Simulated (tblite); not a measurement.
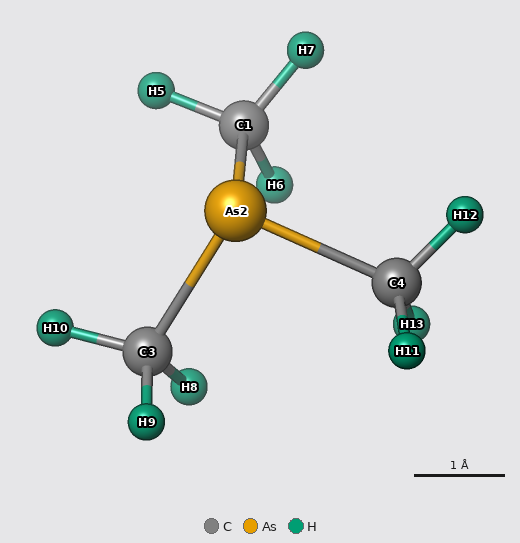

Fig. 1: The structure as given in the input (ball-and-stick view, seen at a tilt; atoms are numbered from 1 in the order of the input). Bond lengths as drawn: As–C 1.98 Å and C–H 1.09 Å.

C3H9As (charge +1): energy and gradient calculation

C3H9As, charge +1, multiplicity 2, computed with GFN2-xTB, R-SCC (tblite 0.8.0).

The geometry is that of the parent species in another charge or spin state. The geometry comes from this level: GFN2-xTB.

Output:
```
total energy: -350.33658107 eV
  MO   occupation   energy/eV
   9     2.0000     -18.0548
  10     2.0000     -17.8027
  11     2.0000     -17.0733
  12     2.0000     -17.0682
  13     1.0000     -16.2223
  14     0.0000      -9.0613
  15     0.0000      -9.0508
  16     0.0000      -5.0674
  17     0.0000      -2.8228
dipole: 1.3684 D, components 0.7899 -0.1873 -1.1015
atom     charge      dE/dx        dE/dy        dE/dz   (Eh/bohr)
C 1     -0.1459   -0.0030454   -0.0085853    0.0155443
As2      0.2874    0.0245922   -0.0058777   -0.0342822
C 3     -0.1459   -0.0176787    0.0015987    0.0032888
C 4     -0.1458   -0.0020516    0.0125221    0.0125717
H 5      0.1223   -0.0000078   -0.0011673    0.0004630
H 6      0.1388   -0.0025839    0.0051054   -0.0018984
H 7      0.1222    0.0006320   -0.0008425    0.0009032
H 8      0.1389    0.0044529    0.0002617    0.0041167
H 9      0.1221   -0.0010958    0.0004079   -0.0006618
H 10     0.1223   -0.0011003   -0.0004481   -0.0004479
H 11     0.1223    0.0000856    0.0012224    0.0002742
H 12     0.1224    0.0008177    0.0009539    0.0006677
H 13     0.1389   -0.0030169   -0.0051514   -0.0005394
gradient norm 0.053887 Eh/bohr
```

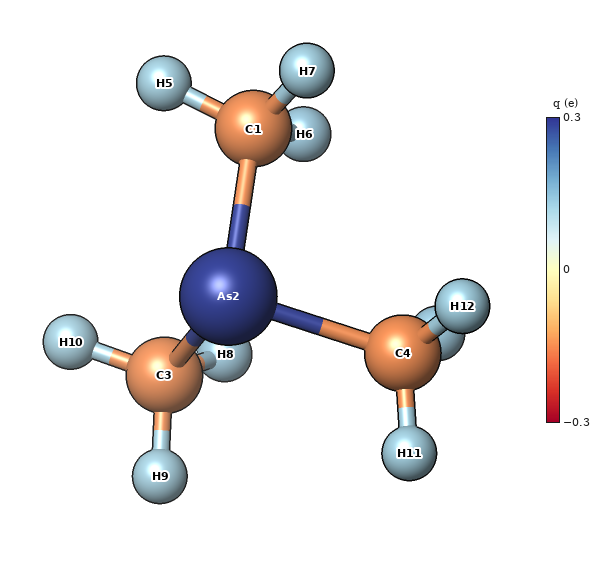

Fig. 2: Mulliken charges, as the colour of each atom (ball-and-stick view, seen at a tilt; atoms are numbered from 1 in the order of the input). By element: C −0.15, As +0.29 and H +0.12 to +0.14 e.

This output came from the following input.

Input file (script.py):
```python
import json
import numpy as np
from tblite.interface import Calculator
from tblite.interface import symbols_to_numbers

geometry = """
C     -0.575580     1.431920    -0.717090
As     0.611830    -0.141310    -0.850270
C      1.414590     0.035050     0.945860
C     -0.746520    -1.487950    -0.357450
H      0.006280     2.351040    -0.771110
H     -1.127040     1.421720     0.221660
H     -1.288220     1.435700    -1.540680
H      0.644410     0.172190     1.703440
H      1.989810    -0.857160     1.189640
H      2.090260     0.888770     0.975450
H     -0.272350    -2.448440    -0.159900
H     -1.456050    -1.623610    -1.172310
H     -1.291410    -1.177910     0.532770
"""
lines = [l.split() for l in geometry.strip().splitlines()]
symbols = [l[0] for l in lines]
numbers = np.array(symbols_to_numbers(symbols))
positions = np.array([l[1:4] for l in lines], float) / 0.529177210903

calc = Calculator("GFN2-xTB", numbers, positions, charge=1, uhf=1)
calc.set("verbosity", 0)
calc.set("accuracy", 0.1)
result = calc.singlepoint()

print(f"total energy: {result.get('energy') * 27.211386:.8f} eV")
eps = np.atleast_2d(result.get("orbital-energies")) * 27.211386
occ = np.atleast_2d(result.get("orbital-occupations"))
filled = occ.sum(axis=0) if eps.shape[0] == 1 else occ[0]
homo = np.nonzero(filled > 0.5)[0].max()
print("  MO   occupation   energy/eV")
for i in range(max(0, homo - 4), min(eps.shape[1], homo + 5)):
    print(f"{i + 1:4d} {filled[i]:10.4f} {eps[0, i]:12.4f}")
mu = result.get("dipole") * 2.541746
print(f"dipole: {np.linalg.norm(mu):.4f} D, components " + " ".join(f"{c:.4f}" for c in mu))
q = result.get("charges")
g = result.get("gradient")
print("atom     charge      dE/dx        dE/dy        dE/dz   (Eh/bohr)")
for i, s in enumerate(symbols):
    print(f"{s:<2}{i + 1:<3} {q[i]:9.4f} {g[i, 0]:12.7f} {g[i, 1]:12.7f} {g[i, 2]:12.7f}")
print(f"gradient norm {np.linalg.norm(g):.6f} Eh/bohr")
out = {k: np.asarray(result.get(k)).tolist() for k in ("energy", "gradient", "charges", "dipole", "orbital-energies", "orbital-occupations")}
out.update(symbols=symbols, positions=(positions * 0.529177210903).tolist())
json.dump(out, open("results.json", "w"))
```

Command:
```bash
python script.py
```

Key numbers:

| quantity | value |
| --- | --- |
| outcome | converged |
| total energy | −12.874632 hartree |
| basis functions | 30 |
| largest force | 2.190 eV/Å |
| hardware | 1 thread of Intel Xeon @ 2.50GHz (Skylake/Cascade Lake), 189 GiB of memory available, shared host |
| peak memory | 0.067 GiB |

Notes:

The record of the run, not the program, notes: no spin polarisation.

Time and hardware: the tblite run behind this (13 atoms in its input) took 0.39 s (wall time) on one thread of Intel Xeon at 2.5 GHz (Skylake/Cascade Lake). The machine was shared with other jobs.
